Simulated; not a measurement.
# States layer by layer in K/Pb(100)

The density of states of K/Pb(100), projected onto the atoms of each layer (PBE, 5 × 5 k-points in the plane). Symbols along the top name the layers, the dashed line is the Fermi level. The brightest or darkest 1 % of values share one colour.

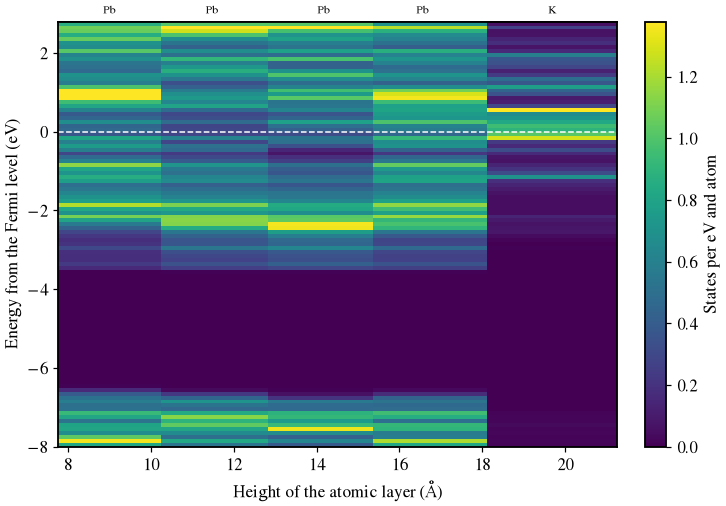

Within 1 eV of the Fermi level the Pb layers at 9.0 and 16.6 Å have the most states, 0.75 per eV and atom, and the Pb layers at 11.5 and 14.2 Å the fewest, 0.46. There is one K atom to 24.5 Å² of surface. K sits on the upper face alone, at bridge sites; whether it would rather sit elsewhere isn't told here. The lower face is bare. Only some of the empty bands were computed, so the map stops below the last of them and may lack states near its top. Spin–orbit coupling is left out.

Measured cost: 4.3 min on 4 threads of Arm Neoverse V1, shared host (relaxation of atoms and DOS, PBE, KPb8, 18 atoms, k-mesh 5×5×1, cutoff 420 eV).
